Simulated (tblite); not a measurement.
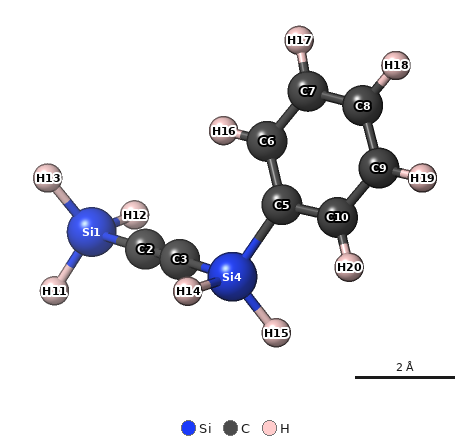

Fig. 1: The starting structure (ball-and-stick view, seen at a tilt; atoms are numbered from 1 in the order of the input).

Geometry relaxation, with input and output: C8H10Si2

C8H10Si2, SMILES [SiH3]C#C[SiH2]c1ccccc1, computed with GFN2-xTB geometry optimisation, gas phase (tblite 0.8.0).

It belongs to a series of runs on one base structure; here: H on Si replaced by Ph.

The input
```
{"job": {"kind": "relax", "xc": "GFN2-xTB", "basis": "xTB"}, "charge": 0, "multiplicity": 1}
Si     4.501800    -0.645500    -1.317700
C      2.997000     0.192100    -0.687000
C      2.014300     0.719700    -0.248200
Si     0.530400     1.553800     0.391000
C     -0.961700     0.472100     0.303100
C     -0.901900    -0.898900     0.167400
C     -2.083600    -1.608000     0.096600
C     -3.294600    -0.933400     0.161900
C     -3.382500     0.428500     0.284200
C     -2.193300     1.119800     0.355000
H      5.662400     0.254100    -1.273000
H      4.247800    -0.963100    -2.731700
H      4.718500    -1.844700    -0.489900
H      0.797100     1.812900     1.831100
H      0.243700     2.821200    -0.288200
H      0.051100    -1.418700     0.137900
H     -2.117800    -2.684400     0.004700
H     -4.251000    -1.497300     0.103400
H     -4.348900     0.934400     0.331300
H     -2.234000     2.196000     0.455100
```

The first line tells a small driver script what to run in tblite; the rest is the geometry in Å.

Run on 1 CPU thread, shared host.

Launch command:
```bash
OMP_NUM_THREADS=1 python <driver script> task.json out
```

What the program printed
```
step      E/eV     max force
  0    -696.26109    1.736
  1    -696.31186    1.757
  2    -696.32947    1.519
  3    -696.35754    0.393
  4    -696.36821    0.312
  5    -696.38706    0.474
  6    -696.39223    0.190
  7    -696.39513    0.161
  8    -696.39817    0.249
  9    -696.40235    0.310
 10    -696.40577    0.194
 11    -696.40804    0.097
 12    -696.40953    0.135
 13    -696.41069    0.152
 14    -696.41160    0.099
 15    -696.41237    0.061
 16    -696.41310    0.103
 17    -696.41387    0.119
 18    -696.41457    0.072
 19    -696.41512    0.071
 20    -696.41558    0.070
 21    -696.41603    0.082
 22    -696.41649    0.064
 23    -696.41699    0.055
 24    -696.41754    0.075
 25    -696.41808    0.096
 26    -696.41847    0.065
 27    -696.41868    0.026
 28    -696.41881    0.026
 29    -696.41895    0.042
 30    -696.41909    0.036
 31    -696.41923    0.032
 32    -696.41937    0.028
 33    -696.41953    0.050
 34    -696.41969    0.050
 35    -696.41982    0.030
 36    -696.41991    0.029
 37    -696.42000    0.028
 38    -696.42011    0.038
 39    -696.42022    0.029
 40    -696.42033    0.020
 41    -696.42041    0.023
 42    -696.42048    0.030
 43    -696.42057    0.028
 44    -696.42065    0.021
 45    -696.42074    0.024
 46    -696.42084    0.027
 47    -696.42094    0.030
 48    -696.42104    0.021
 49    -696.42111    0.020
 50    -696.42117    0.020
 51    -696.42125    0.032
 52    -696.42138    0.036
 53    -696.42154    0.031
 54    -696.42170    0.028
 55    -696.42183    0.023
 56    -696.42198    0.033
 57    -696.42219    0.048
 58    -696.42248    0.046
 59    -696.42279    0.035
 60    -696.42305    0.041
 61    -696.42328    0.040
 62    -696.42355    0.047
 63    -696.42386    0.044
 64    -696.42417    0.040
 65    -696.42448    0.037
 66    -696.42476    0.045
 67    -696.42501    0.044
 68    -696.42519    0.026
 69    -696.42534    0.027
 70    -696.42552    0.036
 71    -696.42573    0.043
 72    -696.42588    0.028
 73    -696.42595    0.012
 74    -696.42598    0.011
 75    -696.42600    0.012
 76    -696.42603    0.015
 77    -696.42607    0.012
 78    -696.42609    0.013
 79    -696.42611    0.009
```

Trajectory as extended XYZ (Å, eV, eV/Å), 5 of the 80 frames kept, from step=0 to step=79
```
20
Properties=species:S:1:pos:R:3:forces:R:3 step=0 energy=-696.26109
Si    4.5018   -0.6455   -1.3177    0.3550  -0.2160  -0.2550
C     2.9970    0.1921   -0.6870    0.8710  -0.4260  -0.3150
C     2.0143    0.7197   -0.2482   -0.5270   0.2800   0.0820
Si    0.5304    1.5538    0.3910    0.2620   0.9030   0.8850
C    -0.9617    0.4721    0.3031   -0.4580   0.3030  -0.1930
C    -0.9019   -0.8989    0.1674   -0.1310  -0.4960   0.0420
C    -2.0836   -1.6080    0.0966   -0.4920  -0.0730   0.0670
C    -3.2946   -0.9334    0.1619   -1.2380  -1.2040  -0.1810
C    -3.3825    0.4285    0.2842    0.0170   0.3500   0.0940
C    -2.1933    1.1198    0.3550   -0.1040   0.2850   0.0290
H     5.6624    0.2541   -1.2730   -0.0730  -0.0200   0.1080
H     4.2478   -0.9631   -2.7317   -0.0020  -0.0930   0.0910
H     4.7185   -1.8447   -0.4899    0.0050   0.1030  -0.1210
H     0.7971    1.8129    1.8311    0.0010   0.0430  -0.1640
H     0.2437    2.8212   -0.2882    0.0930   0.0180  -0.1040
H     0.0511   -1.4187    0.1379   -0.1220   0.1570  -0.0470
H    -2.1178   -2.6844    0.0047    0.2100   0.0020  -0.0230
H    -4.2510   -1.4973    0.1034    0.8100   0.2180   0.0310
H    -4.3489    0.9344    0.3313    0.3760  -0.1700  -0.0240
H    -2.2340    2.1960    0.4551    0.1470   0.0350  -0.0010
20
Properties=species:S:1:pos:R:3:forces:R:3 step=20 energy=-696.41558
Si    4.5251   -0.6670   -1.3516   -0.0090   0.0060   0.0000
C     3.0200    0.1875   -0.6970   -0.0350  -0.0240   0.0400
C     2.0326    0.7239   -0.2431    0.0340  -0.0390  -0.0440
Si    0.5602    1.5962    0.4588   -0.0280  -0.0270  -0.0120
C    -0.9908    0.5224    0.3051   -0.0150  -0.0150  -0.0160
C    -0.9490   -0.8631    0.1726    0.0160  -0.0020   0.0080
C    -2.1127   -1.6103    0.1002   -0.0090   0.0220  -0.0060
C    -3.3447   -0.9809    0.1577   -0.0270  -0.0100  -0.0130
C    -3.4077    0.3964    0.2827    0.0130   0.0000   0.0020
C    -2.2411    1.1340    0.3552    0.0100   0.0230   0.0080
H     5.6602    0.2555   -1.2460   -0.0210  -0.0120  -0.0030
H     4.2800   -1.0348   -2.7491   -0.0020   0.0110   0.0030
H     4.7615   -1.8691   -0.5450   -0.0070   0.0170   0.0000
H     0.8322    1.8797    1.8752   -0.0030  -0.0050   0.0320
H     0.3521    2.8468   -0.2843    0.0060   0.0030  -0.0140
H     0.0087   -1.3636    0.1231    0.0100   0.0220   0.0020
H    -2.0695   -2.6863   -0.0031    0.0580   0.0390   0.0070
H    -4.2558   -1.5595    0.1007    0.0150  -0.0130   0.0020
H    -4.3669    0.8930    0.3231    0.0000   0.0040   0.0020
H    -2.2994    2.2099    0.4520   -0.0070   0.0010   0.0030
20
Properties=species:S:1:pos:R:3:forces:R:3 step=40 energy=-696.42033
Si    4.5024   -0.6869   -1.3497   -0.0120   0.0060   0.0040
C     2.9871    0.1360   -0.6820   -0.0040   0.0010   0.0150
C     2.0086    0.6944   -0.2371    0.0040  -0.0020  -0.0020
Si    0.5593    1.6075    0.4625    0.0120   0.0060  -0.0040
C    -0.9982    0.5507    0.3014    0.0060  -0.0110   0.0120
C    -0.9339   -0.8328    0.1694   -0.0010  -0.0130  -0.0040
C    -2.0850   -1.5967    0.0948   -0.0090  -0.0070  -0.0100
C    -3.3273   -0.9876    0.1496   -0.0040   0.0010   0.0130
C    -3.4107    0.3883    0.2821    0.0070   0.0050  -0.0110
C    -2.2557    1.1445    0.3565    0.0080   0.0110  -0.0040
H     5.6142    0.2608   -1.2352    0.0050  -0.0010  -0.0070
H     4.2570   -1.0369   -2.7507    0.0010  -0.0070  -0.0090
H     4.7710   -1.8882   -0.5547   -0.0090  -0.0100   0.0030
H     0.8309    1.8760    1.8832   -0.0050   0.0120   0.0010
H     0.3919    2.8578   -0.2908   -0.0080   0.0100   0.0050
H     0.0330   -1.3144    0.1206    0.0050  -0.0050   0.0000
H    -2.0162   -2.6705   -0.0063    0.0110  -0.0030  -0.0060
H    -4.2285   -1.5812    0.0904    0.0100  -0.0060   0.0010
H    -4.3769    0.8709    0.3262   -0.0010  -0.0020  -0.0020
H    -2.3282    2.2187    0.4571   -0.0140   0.0130   0.0060
20
Properties=species:S:1:pos:R:3:forces:R:3 step=59 energy=-696.42279
Si    4.4463   -0.7223   -1.3453   -0.0140   0.0170   0.0030
C     2.9572    0.1336   -0.6589    0.0080   0.0170   0.0170
C     2.0045    0.7263   -0.2021   -0.0030  -0.0060  -0.0100
Si    0.5545    1.6482    0.4862    0.0240   0.0060  -0.0150
C    -0.9848    0.5676    0.3139    0.0060  -0.0100  -0.0230
C    -0.8984   -0.8128    0.1600   -0.0110  -0.0110   0.0050
C    -2.0376   -1.5936    0.0721   -0.0140   0.0080  -0.0020
C    -3.2890   -1.0029    0.1338    0.0010   0.0090   0.0090
C    -3.3931    0.3716    0.2747    0.0010  -0.0040  -0.0070
C    -2.2502    1.1453    0.3611    0.0030  -0.0190   0.0290
H     5.5766    0.2042   -1.2540    0.0230   0.0140   0.0100
H     4.1843   -1.0670   -2.7438   -0.0220  -0.0170  -0.0210
H     4.7050   -1.9279   -0.5547   -0.0140  -0.0130   0.0120
H     0.8120    1.9491    1.9027   -0.0010  -0.0110   0.0000
H     0.3674    2.8872   -0.2804    0.0130   0.0140  -0.0080
H     0.0764   -1.2786    0.1049   -0.0090   0.0050   0.0110
H    -1.9515   -2.6655   -0.0440    0.0020   0.0260   0.0020
H    -4.1813   -1.6109    0.0730    0.0250   0.0160  -0.0100
H    -4.3665    0.8406    0.3169    0.0040  -0.0160  -0.0010
H    -2.3370    2.2185    0.4713   -0.0210  -0.0240   0.0000
20
Properties=species:S:1:pos:R:3:forces:R:3 step=79 energy=-696.42611
Si    4.3635   -0.7686   -1.3364    0.0040  -0.0020  -0.0030
C     2.9408    0.1717   -0.6231    0.0010   0.0000  -0.0030
C     2.0023    0.7878   -0.1685   -0.0020  -0.0010  -0.0020
Si    0.5483    1.7136    0.5030   -0.0040   0.0000   0.0000
C    -0.9681    0.5991    0.3254    0.0010   0.0040  -0.0050
C    -0.8450   -0.7761    0.1509    0.0000   0.0020   0.0090
C    -1.9621   -1.5844    0.0397    0.0030   0.0000  -0.0030
C    -3.2289   -1.0290    0.0987    0.0010  -0.0020   0.0080
C    -3.3708    0.3378    0.2711    0.0010   0.0010  -0.0030
C    -2.2495    1.1393    0.3831    0.0010  -0.0010  -0.0010
H     5.5520    0.0871   -1.2876    0.0010  -0.0030   0.0040
H     4.0321   -1.1154   -2.7215    0.0010  -0.0040   0.0030
H     4.5629   -1.9802   -0.5354    0.0000   0.0040  -0.0010
H     0.7851    2.0274    1.9203    0.0040  -0.0030  -0.0030
H     0.3662    2.9432   -0.2809   -0.0070   0.0000   0.0050
H     0.1414   -1.2165    0.0996    0.0010   0.0060  -0.0040
H    -1.8457   -2.6505   -0.0945    0.0020  -0.0040  -0.0030
H    -4.1025   -1.6588    0.0111   -0.0030   0.0020  -0.0020
H    -4.3575    0.7770    0.3164    0.0020   0.0040   0.0020
H    -2.3695    2.2063    0.5157   -0.0050  -0.0030   0.0010
```

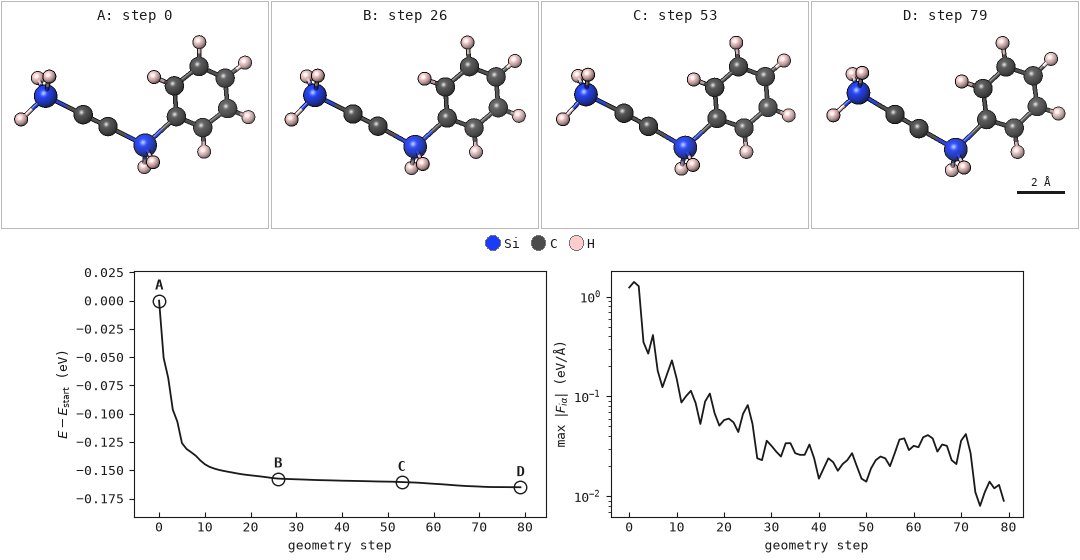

Fig. 2: Frames of the relaxation (ball-and-stick view, seen at a tilt) above the curves, on which the letters mark them (steps are counted from 0).

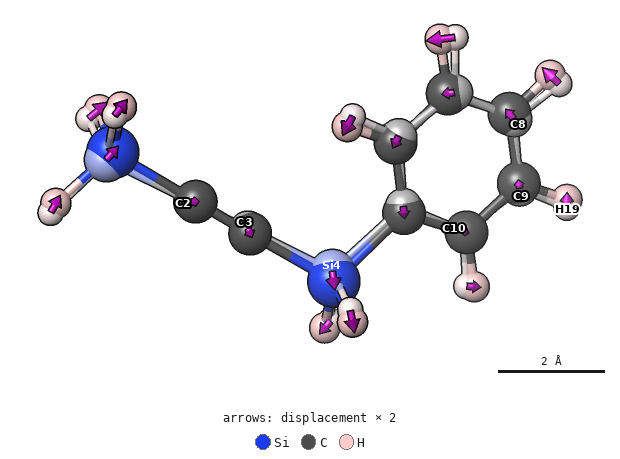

Fig. 3: Start (faint) and end (solid) with the displacements as pink arrows, magnified 2 times (ball-and-stick view, seen at a tilt). The two geometries are laid on each other by the best rigid fit. Over 79 geometry steps the energy falls by 0.165 eV. The largest force component goes from 1.2 to 0.009 eV/Å. The largest move after the best rigid fit is that of H17, 0.29 Å. Largest moves by element: H 0.29 Å, Si 0.20 Å, C 0.14 Å. Among the contacts that change: Si4–C5 1.845 → 1.890 Å, C3–Si4 1.818 → 1.850 Å, C8–H18 1.112 → 1.081 Å, Si4–H14 1.487 → 1.471 Å. Among the angles that change: C3–Si4–C5 112.0° → 107.5°, C3–Si4–H15 113.2° → 108.8°, Si4–C5–C10 116.2° → 120.4°. (Atoms are counted from 1 in the order of the input.)

Key numbers

| quantity | value |
| --- | --- |
| outcome | converged |
| total energy | −696.4261 eV |
| wall time | 1.4 s |
| peak memory | 0.18 GiB |

Hardware: one thread of Arm Neoverse N1. The machine was shared with other jobs.
